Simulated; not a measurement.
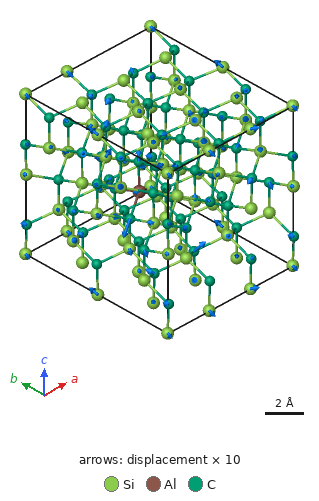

A relaxation of a defect cell of composition Si47AlC48. The starting structure is drawn; blue arrows show the displacements, magnified 10 times.

Style: ball-and-stick. Shown: the cell of the calculation, from a free direction.

Theory: DFT, PBEsol, PAW, plane waves. Settings: plane-wave cutoff 420 eV; k-point mesh 1 × 1 × 1; mesh shifted by (0.25, 0.25, 0.25); collinear spin; atoms relaxed in a fixed cell; force threshold 0.03 eV/Å; at most 80 steps.

Atoms of which element are displaced furthest, and by how much?

Carbon: up to 0.11 Å, against 0.07 Å for silicon.

What did the optimiser do to the structure, and how much energy did it gain?

The largest move is that of a C atom, 0.11 Å along [−3 −1 −2]. Largest moves by element: C 0.11 Å, Si 0.07 Å, Al 0.04 Å. The cell stays as it was. Among the contacts that change: Al–C 1.890 → 1.991 Å, Al–C 1.872 → 1.965 Å, C–Si 1.795 → 1.882 Å, Al–C 1.903 → 1.982 Å. Among the angles between lasting bonds that change: Si–C–Si 104.8° → 109.5°, Si–C–Al 110.8° → 106.3°, Si–C–Si 113.9° → 109.6°. After 5 geometry steps the energy has fallen by 1.797 eV per cell of the calculation. Largest force component: 2.4 eV/Å at the start, 0.011 eV/Å at the end.

Cost: the run behind this (96 atoms in its input, 3 SCF iterations) took 2 min (wall time) on 7 threads (processor not recorded). The program was a development build.
